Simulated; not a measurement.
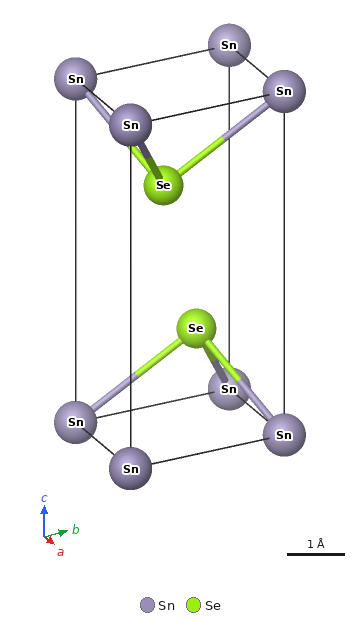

The input geometry (ball-and-stick view of the cell of the calculation, seen slightly off an axis).

## Single-point calculation, with input and output: SnSe2

System: SnSe2 (P-3m1, 3 atoms in the cell).
Method: DFT, PBEsol, plane waves, PAW, no spin polarisation.

The structure was built on a prototype by a generator. The geometry comes from this level: r2scan-rvv10. It belongs to a series of runs on one base structure; here: drawn settings.

Output:
```
Engine: dft, aarch64-unknown-linux-gnu
Pseudopotentials: kind: paw
Pseudopotential: Sn, paw, valence charge 14, recommended cutoff 420 eV (normal), Sn.paw
Pseudopotential: Se, paw, valence charge 16, recommended cutoff 420 eV (normal), Se.paw
Functional definition: PBEsol
  exchange = pbesol_x
  correlation = pbesol_c
Crystal: 3 atoms, lattice volume = 78.906 Å³
Basis set: ecut = 420 eV, 1545 PW (Γ)
Bands: 28, of which v1, the nominal top of the filled ones, is band 23 counted from 1 (22 counted from 0)
Symmetry: 12 space group operations
Space group: P-3m1 (ITA 164), of the structure as read, at distance tolerance 4.3e-5 Å
k-points: 14 of 72
Non-local potential: Sn, projectors of the file, l = 0: 2, l = 1: 2, l = 2: 2, l = 3: 2
Non-local potential: Se, projectors of the file, l = 0: 2, l = 1: 2, l = 2: 3, l = 3: 1
PAW form: soft (Blöchl's): semilocal exchange-correlation on the pseudo side does not see the compensation charge
PAW frozen core: Sn, regenerated for the run's functional, and the local potential with it (the file was generated under x = pbe(κ = 0.804, μ = 0.2195149727645171), c = pbe(β = 0.06672455060314922))
PAW frozen core: Se, regenerated for the run's functional, and the local potential with it (the file was generated under x = pbe(κ = 0.804, μ = 0.2195149727645171), c = pbe(β = 0.06672455060314922))
PAW one-centre angular grid: Sn, 590 points (default); XC on 64 Gauss nodes
PAW one-centre angular grid: Se, 590 points (default); XC on 64 Gauss nodes
Initial density: superposition of atomic densities (neutral atoms: chi_scale 0, normalization atom), corrected by the library's trained network
Initial wavefunctions: pseudopotential atomic-orbital guess
Functional: x = pbesol(κ = 0.804, μ = 0.12345679012345678), c = pbesol(β = 0.046)
SCF iter   1: F=—  HF=-16799.217153 eV  |F-HF|=—  |Δ(HF+E_count)|=         —  Δρ=2.15e-3  dr2=3.46e-3  ethr=1.77e-3  ⟨swp⟩=5.0  Hψ=1425  notcnv=0  defer=37
preconditioner: auto → Resta (q_TF=auto, 2.494 Å⁻¹)  ε∞=2.8  [insulator: Δε(μ)=0.720 eV  Ē_g=15.964 eV  n_scr=22 (ndim 8)  ℏωp=21.3 eV  f_vac=0.078  ε∞_Penn≈2.8]
SCF iter   2: F=—  HF=-16799.214204 eV  |F-HF|=—  |Δ(HF+E_count)|=   2.95e-3  Δρ=1.03e-3  dr2=7.37e-4  ethr=7.52e-6  ⟨swp⟩=3.1  Hψ=865  notcnv=0  defer=40
SCF iter   3: F=—  HF=-16799.214191 eV  |F-HF|=—  |Δ(HF+E_count)|=   1.25e-5  Δρ=3.14e-4  dr2=6.15e-5  ethr=1.60e-6  ⟨swp⟩=2.0  Hψ=590  notcnv=0  defer=40
SCF iter   4: F=—  HF=-16799.214214 eV  |F-HF|=—  |Δ(HF+E_count)|=   2.25e-5  Δρ=1.10e-4  dr2=1.02e-5  ethr=1.34e-7  ⟨swp⟩=2.0  Hψ=556  notcnv=0  defer=19
SCF iter   5: F=—  HF=-16799.214212 eV  |F-HF|=—  |Δ(HF+E_count)|=   1.54e-6  Δρ=2.26e-5  dr2=6.92e-7  ethr=2.22e-8  ⟨swp⟩=2.0  Hψ=522  notcnv=0  defer=17
SCF iter   6: F=—  HF=-16799.214216 eV  |F-HF|=—  |Δ(HF+E_count)|=   4.03e-6  Δρ=8.78e-6  dr2=7.62e-8  ethr=1.50e-9  ⟨swp⟩=2.0  Hψ=484  notcnv=0  defer=14
SCF iter   7: F=—  HF=-16799.214216 eV  |F-HF|=—  |Δ(HF+E_count)|=   1.41e-7  Δρ=2.13e-6  dr2=4.57e-9  ethr=1.66e-10  ⟨swp⟩=2.0  Hψ=478  notcnv=0  defer=14
SCF iter   8: F=—  HF=-16799.214217 eV  |F-HF|=—  |Δ(HF+E_count)|=   1.25e-8  Δρ=5.10e-7  dr2=2.74e-10  ethr=9.94e-12  ⟨swp⟩=2.0  Hψ=667  notcnv=0  defer=14
SCF iter   9: F=—  HF=-16799.214217 eV  |F-HF|=—  |Δ(HF+E_count)|=  4.44e-10  Δρ=1.34e-7  dr2=1.51e-11  ethr=1.00e-12  ⟨swp⟩=2.0  Hψ=700  notcnv=0  defer=14
SCF iter  10: F=-16799.214217 eV  HF=-16799.214217 eV  |F-HF|=3.64e-12  |Δ(HF+E_count)|=  3.64e-12  Δρ=3.01e-8  dr2=8.66e-13  ethr=1.00e-12  ⟨swp⟩=8.6  Hψ=1618  notcnv=0
SCF 1 converged in 10 iterations: F = -16799.214217 eV  dr2 = 8.66e-13
  greatest PAW one-centre occupation: 1.000 electrons in one spin orbital (limit 2), on the Se atom at site 2 (counted from 0), in its partial waves of l = 2
```

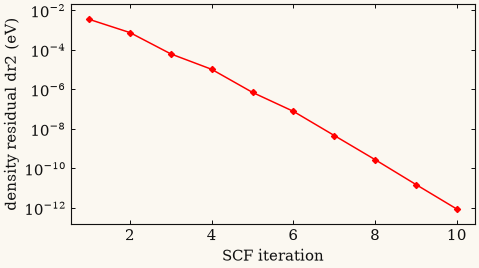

Convergence of the self-consistent field: density residual dr2 against the SCF iteration. The residual falls at every step.

```
Optics k sum: 0 of 14 k-points
Optics k sum: 1 of 14 k-points
Optics k sum: 2 of 14 k-points
Optics k sum: 3 of 14 k-points
Optics k sum: 4 of 14 k-points
Optics k sum: 5 of 14 k-points
Optics k sum: 6 of 14 k-points
Optics k sum: 7 of 14 k-points
Optics k sum: 8 of 14 k-points
Optics k sum: 9 of 14 k-points
Optics k sum: 10 of 14 k-points
Optics k sum: 11 of 14 k-points
Optics k sum: 12 of 14 k-points
Optics k sum: 13 of 14 k-points
Optics k sum: 14 of 14 k-points
Optics k sum: 0 of 14 k-points
Optics k sum: 1 of 14 k-points
Optics k sum: 2 of 14 k-points
Optics k sum: 3 of 14 k-points
Optics k sum: 4 of 14 k-points
Optics k sum: 5 of 14 k-points
Optics k sum: 6 of 14 k-points
Optics k sum: 7 of 14 k-points
Optics k sum: 8 of 14 k-points
Optics k sum: 9 of 14 k-points
Optics k sum: 10 of 14 k-points
Optics k sum: 11 of 14 k-points
Optics k sum: 12 of 14 k-points
Optics k sum: 13 of 14 k-points
Optics k sum: 14 of 14 k-points
SCF converged after 10 iterations
Free energy (F): -16799.214217 eV
Harris-Foulkes:  -16799.214217 eV  (|F-HF|=3.64e-12)
Internal energy: -16799.214217 eV  (E = F + TS)
E sigma→0 (E₀):  -16799.214217 eV
Fermi energy:    7.633634 eV
--- Per-component energies (eV) ---
  E_band       = -876.545980
  E_kinetic    = 424.882282
  E_local      = -6114.242422  (includes V_loc(G=0)·N_el)
  E_nonlocal   = -1214.442828
  E_hartree    = 3122.660178
  E_xc         = -584.498263
  E_vxc        = -291.647939  (∫ρ·V_xc dr)
  E_paw        = -7805.448127  (= ΣΔE_a)
  E_vpaw       = 73.585791  (= ΣTr[D̂ρ^β])
  E_aug_tail   = -0.001236  (compensation charges beyond the density's cutoff)
  E_ewald      = -4630.425540
  E_core_change = 2.301741  (= ΣΔE_core)
  E_smearing   = -0.000000  (= −TS)
  E_closure    = 0.000000  (closes the sum)
  Σ components = -16799.214217   (vs F -16799.214217, Δ=0.00e0)
--- Band table (eV; the first three rows and the last of 14) ---
  k-point 0: bands = ["-39.1621", "-39.1621", "-39.1621", "-39.1621", "-39.1387", "-39.1387", "-39.1382", "-39.1382", "-39.1292", "-39.1290", "-13.4616", "-13.4616", "-13.4256", "-13.4126", "-13.4126", "-6.1211", "-4.4870", "1.4994", "7.1115", "7.1115", "7.3847", "7.3847", "7.5570", "8.5969", "10.6425", "12.2783", "12.2783", "15.6368"]
  k-point 1: bands = ["-39.1621", "-39.1621", "-39.1621", "-39.1621", "-39.1385", "-39.1385", "-39.1384", "-39.1384", "-39.1292", "-39.1291", "-13.4616", "-13.4616", "-13.4255", "-13.4127", "-13.4127", "-5.9391", "-4.8296", "2.3643", "5.5521", "7.0131", "7.0131", "7.5447", "7.5447", "10.0738", "10.5484", "12.0171", "12.0171", "15.5022"]
  k-point 2: bands = ["-39.1621", "-39.1621", "-39.1620", "-39.1620", "-39.1387", "-39.1387", "-39.1383", "-39.1382", "-39.1292", "-39.1290", "-13.4735", "-13.4528", "-13.4210", "-13.4158", "-13.4110", "-5.8543", "-4.3211", "1.5381", "5.1167", "6.1650", "6.3178", "7.5807", "7.6336", "9.8524", "11.2966", "12.3868", "12.7073", "14.8228"]
  k-point 13: bands = ["-39.1618", "-39.1618", "-39.1618", "-39.1618", "-39.1386", "-39.1386", "-39.1386", "-39.1385", "-39.1288", "-39.1288", "-13.4787", "-13.4787", "-13.4115", "-13.4115", "-13.3943", "-4.0976", "-4.0976", "0.4150", "3.5807", "3.5807", "4.0446", "7.2738", "7.2738", "9.9723", "12.1188", "12.1188", "13.6446", "15.8377"]
```

File optics_head.txt:
```
# E[eV]	eps2_xx	eps2_yy	eps2_zz	eps2_xy	eps2_xz	eps2_yz	eps1_xx	eps1_yy	eps1_zz	eps1_xy	eps1_xz	eps1_yz	loss_summed_bands_xx	loss_summed_bands_yy	loss_summed_bands_zz
# format = dft-optics/6
# eps_inf(xx yy zz) = 9.627323 9.627323 9.114569
# eps_inf_bands = summed_by_request
# eps_inf_summed_bands(xx yy zz) = 9.627323 9.627323 9.114569
# k_sum = mesh_cells
# eps2_relative_error = 0.0044
# eps_inf_relative_error = 0.0037
# f_sum_n_eff(xx yy zz) = 12.326208 12.326208 11.970758 of n_electrons = 46.000000
# f_sum_n_eff_momentum_only(xx yy zz) = 11.680793 11.680793 11.364682
# loss_f_sum_n_eff(xx yy zz) = 14.823832 14.823832 14.315519
# perfect_screening_sum(xx yy zz) = 0.896129 0.896129 0.890286
# perfect_screening_sum_on_rows(xx yy zz) = 0.949950 0.949950 0.903370
# the maxima of the summed bands' own loss function (the loss_summed_bands columns) are measured between the rows too: peak_sampling_summed_bands says what part of their heights the rows count for, and missed_extrema_summed_bands lists those of which they count for under four fifths, the half width
# peak_sampling_summed_bands_xx(least_part_sampled least_sampled_at_ev n_extrema n_missed) = 9.547116e-1 16.641076863129904 27 0
# peak_sampling_summed_bands_yy(least_part_sampled least_sampled_at_ev n_extrema n_missed) = 9.547116e-1 16.641076863129914 27 0
# peak_sampling_summed_bands_zz(least_part_sampled least_sampled_at_ev n_extrema n_missed) = 9.535452e-1 9.454091933202752 28 0
# n_bands = 28
# the loss_summed_bands columns' heights are not shown to be converged in n_bands (the SCF's count)
# valid_up_to_ev = 7.020738
# loss_band_truncation_warned_of = loss_summed_bands_xx loss_summed_bands_yy loss_summed_bands_zz
# least_direct_gap_ev = 1.039918e0 at k(fractional) = 0.000000 0.000000 0.000000, k_point = 0, channel = 0, bands = 22 23 (counted from 0)
# evaluated_top_ev = 56.400000
# all_electron_strengths = true
```

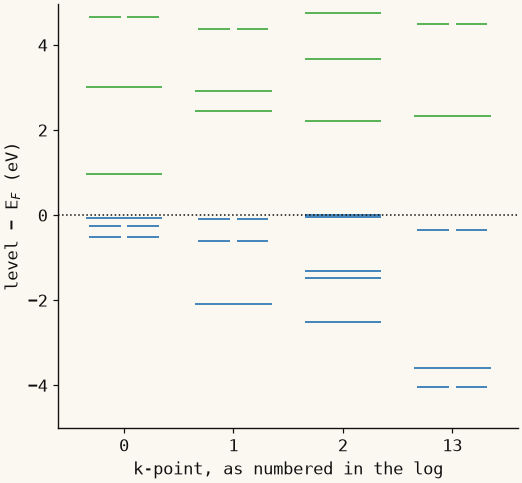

Kohn–Sham levels near the Fermi level (dotted) at the few k-points that the log prints; levels within 0.02 eV of each other stand side by side. Among these points the highest filled and lowest empty levels are 0.96 eV apart; the gap on the full mesh, 0.72 eV, has an edge at a point that isn't printed.

The run was set up as follows.

The input:
```yaml
crystal:
  lattice:
    - [3.8251493292, 0.0, 0.0]
    - [-1.9125746646, 3.3126764923, 0.0]
    - [0.0, 0.0, 6.2270790415]
  atoms:
    - { symbol: Sn, position: [0.0, 0.0, 0.0] }
    - { symbol: Se, position: [0.3333333333, 0.6666666667, 0.2530782243] }
    - { symbol: Se, position: [0.6666666667, 0.3333333333, 0.7469217757] }
kpoints:
  mp_grid: { grid: [6, 6, 2] }
hamiltonian:
  xc: pbesol
scf:
  occupations: { method: fixed }
output:
  optics:
    e_range: [0, 20]
    de: 0.1
    sigma: 0.05
    scissors: 1.0
    scheme: gaussian
    bands: scf
```

Launch command:
```bash
dft run input.yaml --threads 4 --pin off --max-ram 3686MiB --backend cpu --events-out ev --progress --plain --runs-dir out
```

Results in brief:

```csv
quantity,value
outcome,converged
space group (tolerance 0.01 Å),P-3m1 (164)
electrons treated,46
free energy,−16799.2142 eV
Fermi energy,7.634 eV
gap on the k-point mesh,0.72 eV
hardware,"4 threads of Arm Neoverse V1, 24 GiB of memory available, shared host"
wall time,17 s (CPU time 63 s)
peak memory,0.67 GiB
```

Notes:

Settings chosen away from the usual ones: drawn settings.
